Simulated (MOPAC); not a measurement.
# C3H7N (SMILES C/C=N/C), step by step

We compute a geometry optimisation (singlet C3H7N, PM7), then the harmonic vibrations (singlet C3H7N, PM7), then the charge distribution (singlet C3H7N, PM7), then a single-point energy (doublet C3H7N−, PM7), then a structure relaxation (doublet C3H7N−, PM7) of C3H7N. 

The calculation is run with MOPAC 23.2.5.

4 further runs of the same task are left out: 2 that didn't finish, 2 set aside as unsound or not needed.

## Step 1: The molecule

C3H7N: 11 atoms, total charge 0, spin state singlet. SMILES: `C/C=N/C`. All atoms were displaced at random from a relaxed shape. The run starts from this shape.

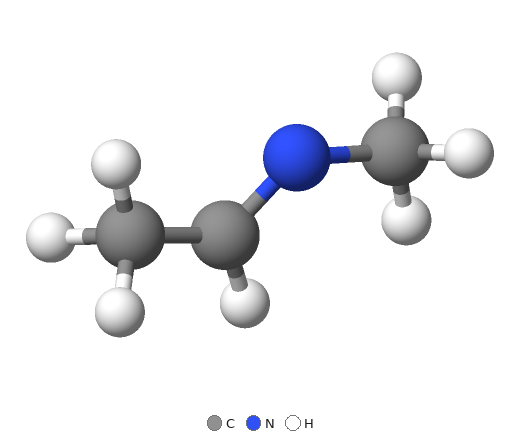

Viewed from a chosen angle; carbon grey, nitrogen blue, hydrogen white.

## Step 2: A geometry optimisation at PM7 (run 1)

Contents of calc.mop:

```
PM7 GNORM=0.01 CYCLES=300 THREADS=1 AUX(PRECISION=6)
C3H7N

C     0.000000  0    0.000000  0    0.000000  0   0   0   0
C     1.410298  1    0.000000  0    0.000000  0   1   0   0
N     1.271716  1  119.708240  1    0.000000  0   2   1   0
C     1.455303  1  122.613140  1 -178.613550  1   3   2   1
H     1.160412  1  108.496160  1  124.400230  1   1   2   3
H     1.083269  1   99.971000  1 -118.780950  1   1   5   2
H     1.059496  1  111.970110  1  108.166020  1   1   6   5
H     1.124959  1  116.072800  1    4.997980  1   2   3   4
H     1.089022  1  108.430550  1 -121.101840  1   4   3   2
H     1.073825  1  104.053640  1 -123.125200  1   4   9   3
H     1.031878  1  109.344200  1  114.912060  1   4  10   9
```

Launch:

```sh
$ mopac calc.mop
```

calc.out:

```text
MOPAC v23.2.5
PM7 CALCULATION RESULTS
[...]
 *  GNORM      - EXIT WHEN GRADIENT NORM DROPS BELOW 0.010
[...]
           Empirical Formula: C3 H7 N  =    11 atoms
      MOLECULAR POINT GROUP   :   Cs
[...]
 CYCLE:     1 TIME:   0.000 TIME LEFT:  2.00D  GRAD.:   116.589 HEAT:  17.16669
[...]
 CYCLE:    37 TIME:   0.000 TIME LEFT:  2.00D  GRAD.:     0.030 HEAT:  6.192156
[...]
     SCF FIELD WAS ACHIEVED
[...]
          FINAL HEAT OF FORMATION =          6.19216 KCAL/MOL =      25.90798 KJ/MOL
          COSMO AREA              =        107.32 SQUARE ANGSTROMS
          COSMO VOLUME            =         88.59 CUBIC ANGSTROMS
          GRADIENT NORM           =          0.02977          =       0.00898 PER ATOM
          IONIZATION POTENTIAL    =          9.954734 EV
          HOMO LUMO ENERGIES (EV) =         -9.955  1.060
          NO. OF FILLED LEVELS    =         12
          MOLECULAR WEIGHT        =         57.0950         POINT GROUP:  Cs
[...]
 DIPOLE           X         Y         Z       TOTAL
 POINT-CHG.     0.279    -1.340    -0.003     1.369
 HYBRID         0.342    -0.589    -0.000     0.681
 SUM            0.621    -1.929    -0.004     2.027
[...]
 * JOB ENDED NORMALLY *
[...]
```

Run time: 0.06 s. Hardware: 1 thread of Intel Xeon 6975P-C (Granite Rapids), shared host.

Steps, from the record of the run:

| step | energy from the first frame kept (eV) |
| --- | --- |
| 0 | 0.0000 |
| 2 | -0.4077 |
| 4 | -0.4602 |
| 6 | -0.4732 |
| 8 | -0.4753 |
| 10 | -0.4757 |
| 12 | -0.4758 |
| 14 | -0.4758 |
| 16 | -0.4758 |
| 18 | -0.4759 |
| 20 | -0.4759 |
| 22 | -0.4759 |
| 24 | -0.4759 |
| 26 | -0.4759 |
| 28 | -0.4759 |
| 30 | -0.4759 |
| 32 | -0.4759 |
| 34 | -0.4759 |
| 36 | -0.4759 |

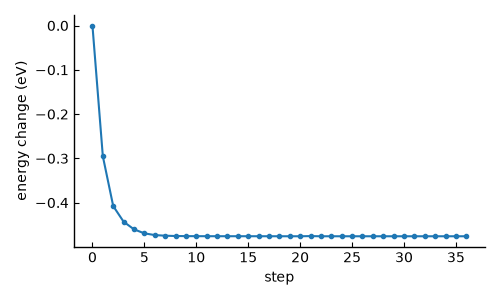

Energy along the run.

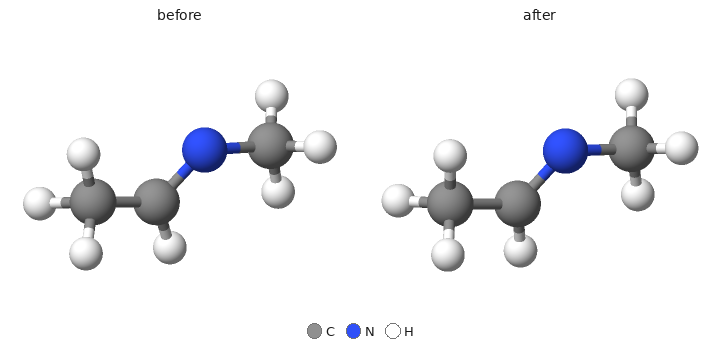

Before and after, at one scale.

After the run. Bond lengths: C1–C2 1.498 Å, C2–N3 1.283 Å, N3–C4 1.451 Å, C1–H5 1.098 Å, C1–H6 1.098 Å, C1–H7 1.103 Å, C2–H8 1.097 Å, C4–H9 1.107 Å, C4–H10 1.100 Å, C4–H11 1.107 Å. Some angles: C1–C2–N3 118.7°, C2–N3–C4 120.7°, C1–C2–H8 115.0°, N3–C2–H8 126.3°, C2–C1–H5 111.1°, C2–C1–H6 111.1°, C2–C1–H7 112.0°, N3–C4–H9 108.3°, N3–C4–H10 116.3°, N3–C4–H11 108.3°.

## Step 3: Vibrational wavenumbers at PM7 (run 2)

Contents of c3h7n.mop:

```
PM7 THERMO(300,900,200) FORCE THREADS=1 AUX(PRECISION=6)
frequencies of C3H7N

C 0.000000 1 0.000000 1 0.000000 1
C 1.498022 1 0.000000 1 0.000000 1
N 2.114028 1 1.125136 1 0.000000 1
C 3.564581 1 1.175031 1 -0.000773 1
H -0.394840 1 -0.505757 1 -0.891406 1
H -0.395223 1 -0.514677 1 0.886076 1
H -0.412714 1 1.022393 1 0.004969 1
H 1.962340 1 -0.994418 1 -0.000150 1
H 3.893098 1 1.754217 1 0.883609 1
H 4.085058 1 0.205750 1 0.007139 1
H 3.893113 1 1.739616 1 -0.894491 1
```

Launch:

```sh
$ mopac c3h7n.mop
```

c3h7n.out:

```text
MOPAC v23.2.5
PM7 CALCULATION RESULTS
[...]
           Empirical Formula: C3 H7 N  =    11 atoms
      MOLECULAR POINT GROUP   :   Cs
[...]
 DIPOLE           X         Y         Z       TOTAL
 POINT-CHG.     0.279    -1.340    -0.003     1.369
 HYBRID         0.342    -0.589    -0.000     0.681
 SUM            0.621    -1.929    -0.004     2.027
          GRADIENT NORM =   0.08501
[...]
          ZERO POINT ENERGY      55.633 KCAL/MOL
[...]
 FREQUENCY            51.45         C  4 -- H  9         +29.0% (962.0%)      0.0%
[...]
 FREQUENCY           147.06         C  1 -- H  5         +30.1% (339.8%)      0.1%
[...]
 FREQUENCY          2673.58         C  1 -- H  6         +49.2% ( 72.3%)     97.8%
[...]
 FREQUENCY          2700.16         C  2 -- H  8         +88.0% ( 94.9%)     99.9%
[...]
 FREQUENCY          2756.43         C  4 -- H  9         +35.6% ( 57.2%)     96.2%
[...]
 FREQUENCY          2777.67         C  1 -- H  5         +33.4% ( 55.5%)     95.4%
[...]
           FORCE CONSTANT IN CARTESIAN COORDINATES (Millidynes/A)
    ATOM   CHEMICAL       X               Y               Z
   NUMBER   SYMBOL  FORCE CONSTANT  FORCE CONSTANT  FORCE CONSTANT
      1       C        7.374568        6.457071        6.104428
      2       C        9.913512       12.921108        2.649753
      3       N       10.135403       11.151015        1.304583
      4       C        7.707535        6.478228        6.013411
      5       H        1.253102        1.295737        2.824757
      6       H        1.252153        1.295804        2.825639
      7       H        1.352157        3.513260        0.566056
      8       H        1.476564        3.558787        0.384076
      9       H        1.156405        1.444772        2.747109
     10       H        1.640130        3.213286        0.554295
[...]
 * JOB ENDED NORMALLY *
[...]
```

It took 0.08 s on 1 thread of Intel Xeon 6975P-C (Granite Rapids), shared host.

## Step 4: The charge distribution at PM7 (run 3)

Contents of input.mop:

```
PM7 MULLIK CHARGE=0 DENSITY 1SCF ESP AUX(PRECISION=6) T=10M THREADS=1
job C3H7N
CC=NC
C 0.000000 1 0.000000 1 0.000000 1
C 1.498022 1 0.000000 1 0.000000 1
N 2.114028 1 1.125136 1 0.000000 1
C 3.564581 1 1.175031 1 -0.000773 1
H -0.394840 1 -0.505757 1 -0.891406 1
H -0.395223 1 -0.514677 1 0.886076 1
H -0.412714 1 1.022393 1 0.004969 1
H 1.962340 1 -0.994418 1 -0.000150 1
H 3.893098 1 1.754217 1 0.883609 1
H 4.085058 1 0.205750 1 0.007139 1
H 3.893113 1 1.739616 1 -0.894491 1
```

Launch:

```sh
$ mopac input.mop
```

input.out:

```text
MOPAC v23.2.5
PM7 CALCULATION RESULTS
[...]
           Empirical Formula: C3 H7 N  =    11 atoms
      MOLECULAR POINT GROUP   :   Cs
[...]
     SCF FIELD WAS ACHIEVED
[...]
          FINAL HEAT OF FORMATION =          6.19216 KCAL/MOL =      25.90798 KJ/MOL
          COSMO AREA              =        107.32 SQUARE ANGSTROMS
          COSMO VOLUME            =         88.59 CUBIC ANGSTROMS
          IONIZATION POTENTIAL    =          9.954738 EV
          HOMO LUMO ENERGIES (EV) =         -9.955  1.060
          NO. OF FILLED LEVELS    =         12
          MOLECULAR WEIGHT        =         57.0950         POINT GROUP:  Cs
[...]
              NET ATOMIC CHARGES AND DIPOLE CONTRIBUTIONS
  ATOM NO.   TYPE          CHARGE      No. of ELECS.   s-Pop       p-Pop
    1          C          -0.456494        4.4565     1.05240     3.40410
    2          C           0.062993        3.9370     1.09485     2.84216
    3          N          -0.371505        5.3715     1.74487     3.62664
    4          C          -0.293875        4.2939     1.05963     3.23425
    5          H           0.158457        0.8415     0.84154
    6          H           0.158326        0.8417     0.84167
    7          H           0.175773        0.8242     0.82423
    8          H           0.121338        0.8787     0.87866
    9          H           0.160742        0.8393     0.83926
   10          H           0.123631        0.8764     0.87637
   11          H           0.160614        0.8394     0.83939
 DIPOLE           X         Y         Z       TOTAL
 POINT-CHG.     0.279    -1.340    -0.003     1.369
 HYBRID         0.342    -0.589    -0.000     0.681
 SUM            0.621    -1.929    -0.004     2.027
[...]
 * JOB ENDED NORMALLY *
[...]
```

Run time: 0.06 s. Hardware: 1 thread of Intel Xeon 6975P-C (Granite Rapids), shared host.

Atomic charges (e):

| atom | program's own | Mulliken | ESP |
| --- | --- | --- | --- |
| C1 | -0.456 | -0.595 | -0.930 |
| C2 | +0.063 | +0.074 | +0.271 |
| N3 | -0.372 | -0.475 | -0.332 |
| C4 | -0.294 | -0.395 | -0.659 |
| H5 | +0.158 | +0.204 | +0.271 |
| H6 | +0.158 | +0.204 | +0.271 |
| H7 | +0.176 | +0.227 | +0.279 |
| H8 | +0.121 | +0.172 | +0.111 |
| H9 | +0.161 | +0.208 | +0.257 |
| H10 | +0.124 | +0.166 | +0.204 |
| H11 | +0.161 | +0.208 | +0.257 |

## Step 5: The doublet anion: the energy at PM7 (run 4)

Contents of job.mop:

```
1SCF DISP OPEN(1,1) CHARGE=-1 DOUBLET RHF PM7 AUX(PRECISION=6) THREADS=1
job C3H7N

C      0.000000 +1     0.000000 +1     0.000000 +1
C      1.498022 +1     0.000000 +1     0.000000 +1
N      2.114028 +1     1.125136 +1     0.000000 +1
C      3.564581 +1     1.175031 +1    -0.000773 +1
H     -0.394840 +1    -0.505757 +1    -0.891406 +1
H     -0.395223 +1    -0.514677 +1     0.886076 +1
H     -0.412714 +1     1.022393 +1     0.004969 +1
H      1.962340 +1    -0.994418 +1    -0.000150 +1
H      3.893098 +1     1.754217 +1     0.883609 +1
H      4.085058 +1     0.205750 +1     0.007139 +1
H      3.893113 +1     1.739616 +1    -0.894491 +1
```

Launch:

```sh
$ mopac job.mop
```

job.out:

```text
MOPAC v23.2.5
PM7 CALCULATION RESULTS
[...]
           Empirical Formula: C3 H7 N  =    11 atoms
      MOLECULAR POINT GROUP   :   Cs
[...]
     SCF FIELD WAS ACHIEVED
[...]
                              SUM =         21.94156 KCAL/MOL = FINAL HEAT OF FORMATION
          TOTAL ENERGY            =       -648.22139 EV
          ELECTRONIC ENERGY       =      -2197.87027 EV
          CORE-CORE REPULSION     =       1549.64888 EV
          COSMO AREA              =        107.32 SQUARE ANGSTROMS
          COSMO VOLUME            =         88.59 CUBIC ANGSTROMS
          IONIZATION POTENTIAL    =         -0.290262 EV          STATE:   1 DOUBLET A"
          HOMO (SOMO) LUMO (EV)   =       -2.929 (  4.732) 10.251
          NO. OF FILLED LEVELS    =         12
          AND NO. OF OPEN LEVELS  =          1
          MOLECULAR WEIGHT        =         57.0950         POINT GROUP:  Cs
[...]
 DIPOLE           X         Y         Z       TOTAL
 POINT-CHG.     0.220    -0.792    -0.000     0.822
 HYBRID         0.280    -0.656    -0.001     0.713
 SUM            0.499    -1.447    -0.001     1.531
[...]
 * JOB ENDED NORMALLY *
[...]
```

Run time: 0.02 s. Hardware: 1 thread of Intel Xeon 6975P-C (Granite Rapids), shared host.

## Step 6: The doublet anion: a structure relaxation at PM7 (run 5)

Contents of mol.mop:

```
DOUBLET RHF EF CYCLES=200 GNORM=0.01 OPEN(1,1) CHARGE=-1 PM7 AUX(PRECISION=6) THREADS=1
PM7 optimise

C      0.000000 1     0.000000 1     0.000000 1
C      1.498022 1     0.000000 1     0.000000 1
N      2.114028 1     1.125136 1     0.000000 1
C      3.564581 1     1.175031 1    -0.000773 1
H     -0.394840 1    -0.505757 1    -0.891406 1
H     -0.395223 1    -0.514677 1     0.886076 1
H     -0.412714 1     1.022393 1     0.004969 1
H      1.962340 1    -0.994418 1    -0.000150 1
H      3.893098 1     1.754217 1     0.883609 1
H      4.085058 1     0.205750 1     0.007139 1
H      3.893113 1     1.739616 1    -0.894491 1
```

Launch:

```sh
$ mopac mol.mop
```

mol.out:

```text
MOPAC v23.2.5
PM7 CALCULATION RESULTS
[...]
 *  GNORM      - EXIT WHEN GRADIENT NORM DROPS BELOW 0.010
[...]
           Empirical Formula: C3 H7 N  =    11 atoms
      MOLECULAR POINT GROUP   :   Cs
[...]
 CYCLE:     1 TIME:   0.004 TIME LEFT:  2.00D  GRAD.:   161.260 HEAT:  21.94156
[...]
 CYCLE:    36 TIME:   0.004 TIME LEFT:  2.00D  GRAD.:     0.019 HEAT:  17.52689
[...]
     SCF FIELD WAS ACHIEVED
[...]
          FINAL HEAT OF FORMATION =         17.52689 KCAL/MOL =      73.33250 KJ/MOL
          COSMO AREA              =        107.91 SQUARE ANGSTROMS
          COSMO VOLUME            =         89.46 CUBIC ANGSTROMS
          GRADIENT NORM           =          0.01928          =       0.00581 PER ATOM
          IONIZATION POTENTIAL    =          0.080321 EV          STATE:   1 DOUBLET A"
          HOMO (SOMO) LUMO (EV)   =       -3.376 (  4.352) 10.320
          NO. OF FILLED LEVELS    =         12
          AND NO. OF OPEN LEVELS  =          1
          MOLECULAR WEIGHT        =         57.0950         POINT GROUP:  Cs
[...]
 DIPOLE           X         Y         Z       TOTAL
 POINT-CHG.     0.235    -1.029    -0.003     1.056
 HYBRID         0.299    -0.663    -0.002     0.727
 SUM            0.534    -1.691    -0.005     1.774
[...]
 * JOB ENDED NORMALLY *
[...]
```

Wall time 0.18 s (1 thread of Intel Xeon 6975P-C (Granite Rapids), shared host).

Steps, from the record of the run:

| step | energy from the first frame kept (eV) | largest force (eV/Å) |
| --- | --- | --- |
| 0 | 0.0000 | 4.9264 |
| 2 | -0.1661 | 0.7642 |
| 4 | -0.1774 | 0.3456 |
| 6 | -0.1806 | 0.3686 |
| 8 | -0.1873 | 0.1298 |
| 10 | -0.1890 | 0.0890 |
| 12 | -0.1901 | 0.0551 |
| 14 | -0.1907 | 0.0257 |
| 16 | -0.1911 | 0.0280 |
| 18 | -0.1913 | 0.0158 |
| 20 | -0.1914 | 0.0126 |
| 22 | -0.1914 | 0.0062 |
| 24 | -0.1914 | 0.0021 |
| 26 | -0.1914 | 0.0013 |
| 28 | -0.1914 | 0.0004 |
| 30 | -0.1914 | 0.0004 |
| 32 | -0.1914 | 0.0012 |
| 34 | -0.1914 | 0.0007 |
| 35 | -0.1914 | 0.0005 |

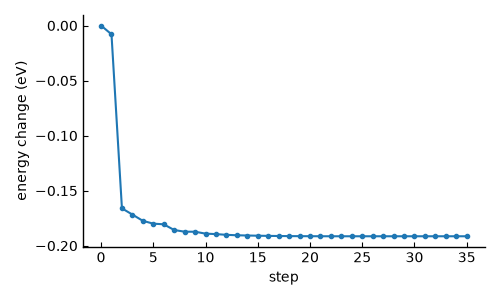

Energy along the run.

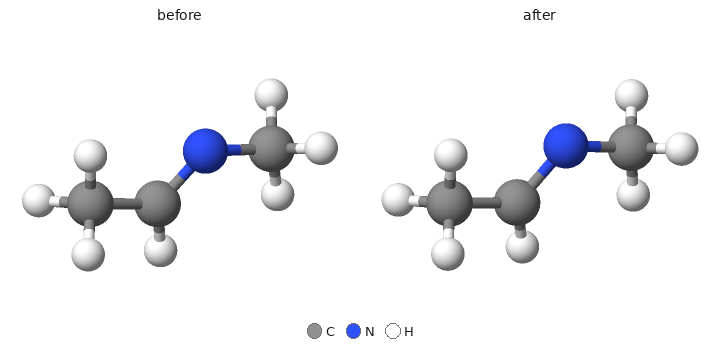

Before and after, at one scale.

After the run. Bond lengths: C1–C2 1.498 Å, C2–N3 1.352 Å, N3–C4 1.464 Å, C1–H5 1.093 Å, C1–H6 1.093 Å, C1–H7 1.097 Å, C2–H8 1.067 Å, C4–H9 1.101 Å, C4–H10 1.099 Å, C4–H11 1.101 Å. Some angles: C1–C2–N3 117.3°, C2–N3–C4 115.1°, C1–C2–H8 117.2°, N3–C2–H8 125.5°, C2–C1–H5 111.0°, C2–C1–H6 111.0°, C2–C1–H7 109.8°, N3–C4–H9 108.5°, N3–C4–H10 115.6°, N3–C4–H11 108.5°.

## Step 7: Summary of results

| quantity | value |
| --- | --- |
| run 1, PM7: dipole moment | 2.03 D |
| run 1, PM7: HOMO energy | -9.96 eV |
| run 1, PM7: LUMO energy | 1.06 eV |
| run 1, PM7: HOMO–LUMO gap | 11.02 eV |
| run 1, PM7: heat of formation | 6.2 kcal/mol |
| run 2, PM7: lowest harmonic wavenumber | 51 cm⁻¹ |
| run 2, PM7: highest harmonic wavenumber | 2778 cm⁻¹ |
| run 2, PM7: zero-point energy | 232.8 kJ/mol |
| doublet anion, run 4: total energy | -23.82170 Eh |
| doublet anion, run 4: dispersion energy | -1.65 kJ/mol |
| doublet anion, run 4: heat of formation | 21.9 kcal/mol |
| doublet anion, run 5: heat of formation | 17.5 kcal/mol |
| vertical electron affinity (to the doublet anion) | -0.683 eV |
| adiabatic electron affinity (to the doublet anion, no zero-point term) | -0.492 eV |

What this shows: The anion lies 0.68 eV (65.9 kJ/mol) above the neutral: the electron isn't bound at this level. The adiabatic electron affinity (to the doublet anion, no zero-point term) is −0.49 eV (−11.3 kcal/mol). A negative value puts this state of the anion above the relaxed parent: the electron is not bound at this level, and such a value depends on the basis. The optimisation (run 1, PM7) took 36 steps and changed the energy by -0.476 eV. All 27 modes (run 2, PM7) are real, so the shape is a minimum at this level. The optimisation (doublet anion, run 5) took 35 steps and changed the energy by -0.191 eV.
